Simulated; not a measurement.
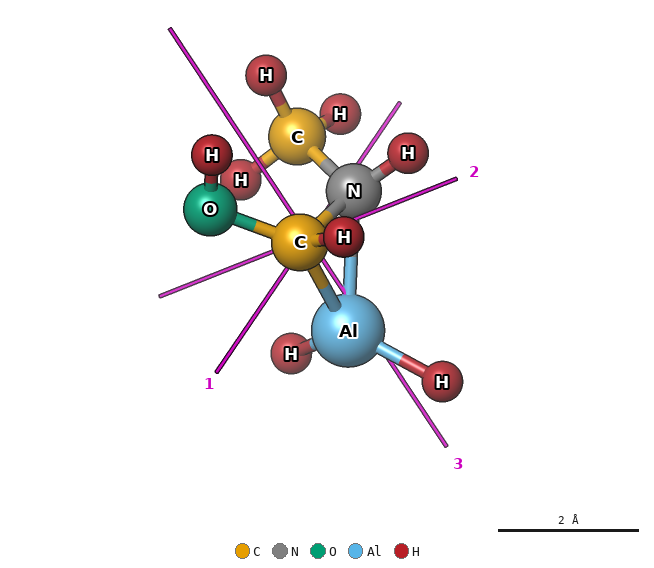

The three principal axes of inertia are drawn and numbered. Depth is shown by fading: the farther an atom, the more it takes the colour of the background. The geometry was computed by an optimisation with PBE0-D4/def2-TZVP. No frequency run is at hand to confirm it as a minimum. Masses are those of the most abundant isotopes; constants are for the rigid equilibrium geometry.

Q: Which line is the a axis (least moment of inertia), which b and which c?

A: a is line 3, b is line 1, c is line 2; the moments are 103, 142, 204 u Å².

Q: Classify the rotor and give the rotational constants (cm⁻¹).

A: An asymmetric top (C1): A = 0.164, B = 0.119, C = 0.0828 cm⁻¹. Ray's parameter κ is −0.12, midway between the limits.

Timing: the PBE0-D4/def2-TZVP relaxation behind this (13 atoms in its input) took 34 s on 4 threads of Arm Neoverse V2. The host was shared, and the program was a development build.
